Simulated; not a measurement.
# Molecular dynamics, with input and output: AlH2ClO2 (part 1 of 2)

The run: molecular dynamics of AlH2ClO2. Method and program: RKS PBE0/6-31G.

It belongs to a series of runs on one base structure; here: dynamics from the start. Figures and captions count atoms from 1; the log counts them from 0 in places.

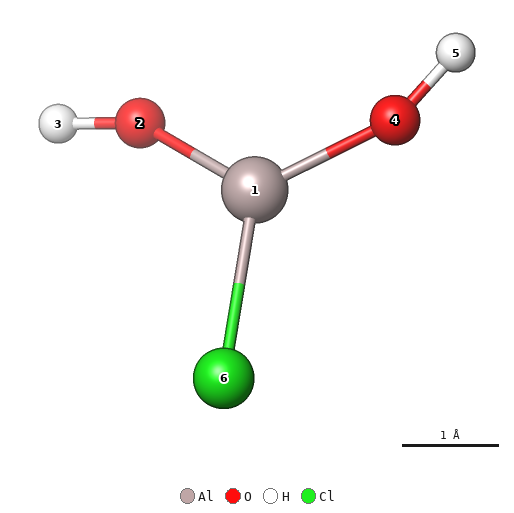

Fig. 1: The starting structure (ball-and-stick view, seen at a tilt; atoms are numbered from 1 in the order of the input). Sticks mark near contacts.

**Input**
```yaml
crystal:
  periodic: [false, false, false]
  atoms:
    - { symbol: Al, position_ang: [-0.128918, -0.173508, -0.058536] }
    - { symbol: O, position_ang: [-0.205676, -0.137818, 1.621056] }
    - { symbol: H, position_ang: [-0.680291, -0.04944, 2.441596] }
    - { symbol: O, position_ang: [1.283944, -0.41062, -0.925298] }
    - { symbol: H, position_ang: [2.218871, -0.562558, -1.007726] }
    - { symbol: Cl, position_ang: [-1.94573, 0.100643, -1.223892] }
basis:
  gaussian: { orbitals: "6-31G" }
hamiltonian:
  xc: pbe0
md:
  timestep: 0.5
  n_steps: 100
  ensemble: nvt_langevin
  temperature: 1000.0
  initial_velocities: maxwell_boltzmann
  seed: 856826
  friction: 0.05
```

Hardware: 1 thread of Arm Neoverse V2, 24 GiB of memory available, shared host.

Command:
```bash
dft run input.yaml --threads 1 --pin off --max-ram 2048MiB --backend cpu --events-out ev --progress --plain --runs-dir out
```

**Log**
```
Engine: dft, aarch64-unknown-linux-gnu
Functional definition: PBE0
  parameter a = 0.25
  parameter kappa = 0.804
  parameter beta = 0.06672455060314922
  exchange = (1 - a)*pbe_x(kappa = kappa, mu = beta*pi^2/3) + a*exact_x
  correlation = pbe_c(beta = beta)
554 factors; integrals over basis functions are off by at most 1.4e-4 eV
mean field evaluation 1: about -23226.8789 eV, gradient 7.1e1 eV
mean field evaluation 2: about -23211.2730 eV, gradient 1.1e2 eV
mean field evaluation 4: about -23235.8455 eV, gradient 3.6e0 eV
mean field evaluation 8: about -23235.9113 eV, gradient 3.4e-1 eV
mean field -23235.91153560 eV, -853.9039990668 hartree, gradient 3.4e-5 eV, S^2 0.000000; 0 other end points of the search recorded, 0 dependent functions left out
the calculation of the forces begins
reference -23235.91156753 eV, -853.9040002401 hartree; 24, 24 occupied and 24, 24 virtual orbitals, 554 factors
md step     0: t =     0.00 fs  T =   833.3 K  F+E_penalty+E_count = -23235.91153560 eV  E_kin = 0.646300 eV  (25 SCF iters)
these checks for a lower state are left out or cut short: starts, cluster_reference, orbital_swaps, neighbouring_geometries, increment
554 factors; integrals over basis functions are off by at most 1.5e-4 eV
mean field evaluation 16: about -23235.8716 eV, gradient 1.3e0 eV
mean field -23235.90355265 eV, -853.9037056988 hartree, gradient 9.9e-6 eV, S^2 0.000000; 0 other end points of the search recorded, 0 dependent functions left out
the calculation of the forces begins
reference -23235.90358455 eV, -853.9037068711 hartree; 24, 24 occupied and 24, 24 virtual orbitals, 554 factors
md step     1: t =     0.50 fs  T =   707.0 K  F+E_penalty+E_count = -23235.90355265 eV  E_kin = 0.548328 eV  (29 SCF iters)
[... from here on the SCF iterations and repeated set-up lines of each step are left out, up to the last step ...]
md step     2: t =     1.00 fs  T =   481.6 K  F+E_penalty+E_count = -23235.88484965 eV  E_kin = 0.373473 eV  (30 SCF iters)
md step     3: t =     1.50 fs  T =   521.2 K  F+E_penalty+E_count = -23235.86764361 eV  E_kin = 0.404187 eV  (30 SCF iters)
md step     4: t =     2.00 fs  T =   456.7 K  F+E_penalty+E_count = -23235.85434639 eV  E_kin = 0.354215 eV  (31 SCF iters)
md step     5: t =     2.50 fs  T =   417.0 K  F+E_penalty+E_count = -23235.84373486 eV  E_kin = 0.323404 eV  (32 SCF iters)
md step     6: t =     3.00 fs  T =   340.9 K  F+E_penalty+E_count = -23235.84092066 eV  E_kin = 0.264417 eV  (24 SCF iters)
md step     7: t =     3.50 fs  T =   354.1 K  F+E_penalty+E_count = -23235.84836995 eV  E_kin = 0.274641 eV  (23 SCF iters)
md step     8: t =     4.00 fs  T =   343.3 K  F+E_penalty+E_count = -23235.85874954 eV  E_kin = 0.266232 eV  (31 SCF iters)
md step     9: t =     4.50 fs  T =   340.4 K  F+E_penalty+E_count = -23235.86828030 eV  E_kin = 0.263993 eV  (31 SCF iters)
md step    10: t =     5.00 fs  T =   394.5 K  F+E_penalty+E_count = -23235.87191127 eV  E_kin = 0.305923 eV  (30 SCF iters)
md step    11: t =     5.50 fs  T =   465.4 K  F+E_penalty+E_count = -23235.85982335 eV  E_kin = 0.360921 eV  (31 SCF iters)
md step    12: t =     6.00 fs  T =   440.7 K  F+E_penalty+E_count = -23235.83319652 eV  E_kin = 0.341763 eV  (31 SCF iters)
md step    13: t =     6.50 fs  T =   536.6 K  F+E_penalty+E_count = -23235.80821067 eV  E_kin = 0.416144 eV  (32 SCF iters)
md step    14: t =     7.00 fs  T =   647.4 K  F+E_penalty+E_count = -23235.79138076 eV  E_kin = 0.502130 eV  (31 SCF iters)
md step    15: t =     7.50 fs  T =   708.8 K  F+E_penalty+E_count = -23235.78436244 eV  E_kin = 0.549745 eV  (31 SCF iters)
md step    16: t =     8.00 fs  T =   562.3 K  F+E_penalty+E_count = -23235.78984948 eV  E_kin = 0.436078 eV  (26 SCF iters)
md step    17: t =     8.50 fs  T =   632.5 K  F+E_penalty+E_count = -23235.80061176 eV  E_kin = 0.490533 eV  (30 SCF iters)
md step    18: t =     9.00 fs  T =   661.6 K  F+E_penalty+E_count = -23235.80116043 eV  E_kin = 0.513136 eV  (31 SCF iters)
md step    19: t =     9.50 fs  T =   574.9 K  F+E_penalty+E_count = -23235.79103644 eV  E_kin = 0.445867 eV  (31 SCF iters)
md step    20: t =    10.00 fs  T =   440.8 K  F+E_penalty+E_count = -23235.77902135 eV  E_kin = 0.341860 eV  (30 SCF iters)
md step    21: t =    10.50 fs  T =   460.9 K  F+E_penalty+E_count = -23235.77263434 eV  E_kin = 0.357463 eV  (30 SCF iters)
md step    22: t =    11.00 fs  T =   528.3 K  F+E_penalty+E_count = -23235.77923200 eV  E_kin = 0.409766 eV  (31 SCF iters)
md step    23: t =    11.50 fs  T =   610.4 K  F+E_penalty+E_count = -23235.78818317 eV  E_kin = 0.473365 eV  (31 SCF iters)
md step    24: t =    12.00 fs  T =   610.7 K  F+E_penalty+E_count = -23235.77537007 eV  E_kin = 0.473666 eV  (31 SCF iters)
md step    25: t =    12.50 fs  T =   559.1 K  F+E_penalty+E_count = -23235.74373575 eV  E_kin = 0.433577 eV  (31 SCF iters)
md step    26: t =    13.00 fs  T =   579.7 K  F+E_penalty+E_count = -23235.70014919 eV  E_kin = 0.449594 eV  (31 SCF iters)
md step    27: t =    13.50 fs  T =   538.7 K  F+E_penalty+E_count = -23235.66479383 eV  E_kin = 0.417821 eV  (30 SCF iters)
md step    28: t =    14.00 fs  T =   595.9 K  F+E_penalty+E_count = -23235.65039752 eV  E_kin = 0.462156 eV  (30 SCF iters)
md step    29: t =    14.50 fs  T =   539.6 K  F+E_penalty+E_count = -23235.64588695 eV  E_kin = 0.418492 eV  (32 SCF iters)
md step    30: t =    15.00 fs  T =   465.0 K  F+E_penalty+E_count = -23235.64912445 eV  E_kin = 0.360615 eV  (30 SCF iters)
md step    31: t =    15.50 fs  T =   404.6 K  F+E_penalty+E_count = -23235.66361585 eV  E_kin = 0.313802 eV  (31 SCF iters)
md step    32: t =    16.00 fs  T =   418.7 K  F+E_penalty+E_count = -23235.68290353 eV  E_kin = 0.324711 eV  (31 SCF iters)
md step    33: t =    16.50 fs  T =   502.6 K  F+E_penalty+E_count = -23235.69844535 eV  E_kin = 0.389767 eV  (24 SCF iters)
md step    34: t =    17.00 fs  T =   580.4 K  F+E_penalty+E_count = -23235.71070916 eV  E_kin = 0.450164 eV  (31 SCF iters)
md step    35: t =    17.50 fs  T =   663.3 K  F+E_penalty+E_count = -23235.71289216 eV  E_kin = 0.514412 eV  (30 SCF iters)
md step    36: t =    18.00 fs  T =   625.0 K  F+E_penalty+E_count = -23235.68838146 eV  E_kin = 0.484737 eV  (30 SCF iters)
md step    37: t =    18.50 fs  T =   699.0 K  F+E_penalty+E_count = -23235.64545886 eV  E_kin = 0.542147 eV  (31 SCF iters)
md step    38: t =    19.00 fs  T =   571.7 K  F+E_penalty+E_count = -23235.60861605 eV  E_kin = 0.443407 eV  (31 SCF iters)
md step    39: t =    19.50 fs  T =   607.8 K  F+E_penalty+E_count = -23235.61034466 eV  E_kin = 0.471416 eV  (31 SCF iters)
md step    40: t =    20.00 fs  T =   709.8 K  F+E_penalty+E_count = -23235.64808043 eV  E_kin = 0.550470 eV  (30 SCF iters)
md step    41: t =    20.50 fs  T =   776.8 K  F+E_penalty+E_count = -23235.69097498 eV  E_kin = 0.602419 eV  (31 SCF iters)
md step    42: t =    21.00 fs  T =   681.4 K  F+E_penalty+E_count = -23235.71610053 eV  E_kin = 0.528484 eV  (31 SCF iters)
md step    43: t =    21.50 fs  T =   791.6 K  F+E_penalty+E_count = -23235.72011346 eV  E_kin = 0.613939 eV  (30 SCF iters)
md step    44: t =    22.00 fs  T =   769.4 K  F+E_penalty+E_count = -23235.70575584 eV  E_kin = 0.596702 eV  (31 SCF iters)
md step    45: t =    22.50 fs  T =   650.4 K  F+E_penalty+E_count = -23235.68180901 eV  E_kin = 0.504388 eV  (30 SCF iters)
md step    46: t =    23.00 fs  T =   655.4 K  F+E_penalty+E_count = -23235.66022854 eV  E_kin = 0.508335 eV  (30 SCF iters)
md step    47: t =    23.50 fs  T =   740.0 K  F+E_penalty+E_count = -23235.65275077 eV  E_kin = 0.573900 eV  (30 SCF iters)
md step    48: t =    24.00 fs  T =   771.3 K  F+E_penalty+E_count = -23235.65422716 eV  E_kin = 0.598222 eV  (30 SCF iters)
md step    49: t =    24.50 fs  T =   803.4 K  F+E_penalty+E_count = -23235.65472975 eV  E_kin = 0.623052 eV  (25 SCF iters)
md step    50: t =    25.00 fs  T =   811.1 K  F+E_penalty+E_count = -23235.66425508 eV  E_kin = 0.629040 eV  (31 SCF iters)
md step    51: t =    25.50 fs  T =   833.0 K  F+E_penalty+E_count = -23235.69385449 eV  E_kin = 0.646009 eV  (31 SCF iters)
md step    52: t =    26.00 fs  T =   954.4 K  F+E_penalty+E_count = -23235.72449857 eV  E_kin = 0.740191 eV  (31 SCF iters)
md step    53: t =    26.50 fs  T =   968.1 K  F+E_penalty+E_count = -23235.73653577 eV  E_kin = 0.750824 eV  (30 SCF iters)
md step    54: t =    27.00 fs  T =  1155.6 K  F+E_penalty+E_count = -23235.71384293 eV  E_kin = 0.896230 eV  (30 SCF iters)
md step    55: t =    27.50 fs  T =   982.1 K  F+E_penalty+E_count = -23235.66035611 eV  E_kin = 0.761716 eV  (30 SCF iters)
md step    56: t =    28.00 fs  T =   956.7 K  F+E_penalty+E_count = -23235.60495877 eV  E_kin = 0.741992 eV  (30 SCF iters)
md step    57: t =    28.50 fs  T =   925.3 K  F+E_penalty+E_count = -23235.58249099 eV  E_kin = 0.717630 eV  (31 SCF iters)
md step    58: t =    29.00 fs  T =   927.2 K  F+E_penalty+E_count = -23235.61157935 eV  E_kin = 0.719108 eV  (30 SCF iters)
md step    59: t =    29.50 fs  T =  1086.8 K  F+E_penalty+E_count = -23235.65674548 eV  E_kin = 0.842861 eV  (30 SCF iters)
md step    60: t =    30.00 fs  T =  1203.6 K  F+E_penalty+E_count = -23235.66841209 eV  E_kin = 0.933454 eV  (31 SCF iters)
md step    61: t =    30.50 fs  T =  1202.1 K  F+E_penalty+E_count = -23235.63293861 eV  E_kin = 0.932317 eV  (30 SCF iters)
md step    62: t =    31.00 fs  T =  1104.3 K  F+E_penalty+E_count = -23235.56318935 eV  E_kin = 0.856451 eV  (31 SCF iters)
md step    63: t =    31.50 fs  T =   975.6 K  F+E_penalty+E_count = -23235.47700397 eV  E_kin = 0.756650 eV  (30 SCF iters)
md step    64: t =    32.00 fs  T =   989.3 K  F+E_penalty+E_count = -23235.39992252 eV  E_kin = 0.767285 eV  (31 SCF iters)
md step    65: t =    32.50 fs  T =   796.4 K  F+E_penalty+E_count = -23235.35014834 eV  E_kin = 0.617690 eV  (31 SCF iters)
md step    66: t =    33.00 fs  T =   844.8 K  F+E_penalty+E_count = -23235.33619502 eV  E_kin = 0.655158 eV  (25 SCF iters)
md step    67: t =    33.50 fs  T =  1031.7 K  F+E_penalty+E_count = -23235.38262804 eV  E_kin = 0.800154 eV  (30 SCF iters)
md step    68: t =    34.00 fs  T =   945.8 K  F+E_penalty+E_count = -23235.46784700 eV  E_kin = 0.733531 eV  (30 SCF iters)
md step    69: t =    34.50 fs  T =  1070.2 K  F+E_penalty+E_count = -23235.56364620 eV  E_kin = 0.830037 eV  (31 SCF iters)
md step    70: t =    35.00 fs  T =  1293.5 K  F+E_penalty+E_count = -23235.65431507 eV  E_kin = 1.003169 eV  (30 SCF iters)
md step    71: t =    35.50 fs  T =  1256.4 K  F+E_penalty+E_count = -23235.70237827 eV  E_kin = 0.974436 eV  (30 SCF iters)
md step    72: t =    36.00 fs  T =  1309.7 K  F+E_penalty+E_count = -23235.68289533 eV  E_kin = 1.015716 eV  (30 SCF iters)
md step    73: t =    36.50 fs  T =  1146.0 K  F+E_penalty+E_count = -23235.60025318 eV  E_kin = 0.888784 eV  (31 SCF iters)
md step    74: t =    37.00 fs  T =   979.0 K  F+E_penalty+E_count = -23235.50658184 eV  E_kin = 0.759284 eV  (31 SCF iters)
md step    75: t =    37.50 fs  T =   752.3 K  F+E_penalty+E_count = -23235.48975691 eV  E_kin = 0.583426 eV  (31 SCF iters)
md step    76: t =    38.00 fs  T =   966.9 K  F+E_penalty+E_count = -23235.55636921 eV  E_kin = 0.749868 eV  (30 SCF iters)
md step    77: t =    38.50 fs  T =  1230.2 K  F+E_penalty+E_count = -23235.64692978 eV  E_kin = 0.954125 eV  (31 SCF iters)
md step    78: t =    39.00 fs  T =  1146.7 K  F+E_penalty+E_count = -23235.68583827 eV  E_kin = 0.889371 eV  (31 SCF iters)
md step    79: t =    39.50 fs  T =  1051.8 K  F+E_penalty+E_count = -23235.63948788 eV  E_kin = 0.815706 eV  (31 SCF iters)
md step    80: t =    40.00 fs  T =   836.4 K  F+E_penalty+E_count = -23235.54120950 eV  E_kin = 0.648666 eV  (30 SCF iters)
md step    81: t =    40.50 fs  T =   710.3 K  F+E_penalty+E_count = -23235.43397761 eV  E_kin = 0.550844 eV  (30 SCF iters)
md step    82: t =    41.00 fs  T =   576.0 K  F+E_penalty+E_count = -23235.35410409 eV  E_kin = 0.446690 eV  (31 SCF iters)
md step    83: t =    41.50 fs  T =   642.6 K  F+E_penalty+E_count = -23235.33538958 eV  E_kin = 0.498336 eV  (25 SCF iters)
md step    84: t =    42.00 fs  T =   832.1 K  F+E_penalty+E_count = -23235.38556654 eV  E_kin = 0.645352 eV  (32 SCF iters)
md step    85: t =    42.50 fs  T =   970.2 K  F+E_penalty+E_count = -23235.49687268 eV  E_kin = 0.752469 eV  (31 SCF iters)
md step    86: t =    43.00 fs  T =  1128.9 K  F+E_penalty+E_count = -23235.61993174 eV  E_kin = 0.875545 eV  (29 SCF iters)
md step    87: t =    43.50 fs  T =  1383.7 K  F+E_penalty+E_count = -23235.70296600 eV  E_kin = 1.073117 eV  (30 SCF iters)
md step    88: t =    44.00 fs  T =  1449.1 K  F+E_penalty+E_count = -23235.71679898 eV  E_kin = 1.123844 eV  (31 SCF iters)
md step    89: t =    44.50 fs  T =  1397.5 K  F+E_penalty+E_count = -23235.65669631 eV  E_kin = 1.083828 eV  (30 SCF iters)
md step    90: t =    45.00 fs  T =  1268.1 K  F+E_penalty+E_count = -23235.56165018 eV  E_kin = 0.983483 eV  (30 SCF iters)
md step    91: t =    45.50 fs  T =  1172.9 K  F+E_penalty+E_count = -23235.49597765 eV  E_kin = 0.909627 eV  (30 SCF iters)
md step    92: t =    46.00 fs  T =  1175.4 K  F+E_penalty+E_count = -23235.47597719 eV  E_kin = 0.911605 eV  (30 SCF iters)
md step    93: t =    46.50 fs  T =   886.2 K  F+E_penalty+E_count = -23235.51415890 eV  E_kin = 0.687282 eV  (31 SCF iters)
md step    94: t =    47.00 fs  T =  1037.4 K  F+E_penalty+E_count = -23235.59504062 eV  E_kin = 0.804558 eV  (30 SCF iters)
md step    95: t =    47.50 fs  T =  1047.9 K  F+E_penalty+E_count = -23235.64591839 eV  E_kin = 0.812673 eV  (31 SCF iters)
md step    96: t =    48.00 fs  T =  1187.2 K  F+E_penalty+E_count = -23235.62241157 eV  E_kin = 0.920736 eV  (30 SCF iters)
md step    97: t =    48.50 fs  T =  1031.3 K  F+E_penalty+E_count = -23235.54492439 eV  E_kin = 0.799860 eV  (31 SCF iters)
md step    98: t =    49.00 fs  T =   922.9 K  F+E_penalty+E_count = -23235.46489910 eV  E_kin = 0.715762 eV  (31 SCF iters)
```

Run time: the PBE0/6-31G dynamics run behind this (6 atoms in its input) took 2.9 min on one thread of Arm Neoverse V2. The machine was shared, so the time is rough. The program was a development build.
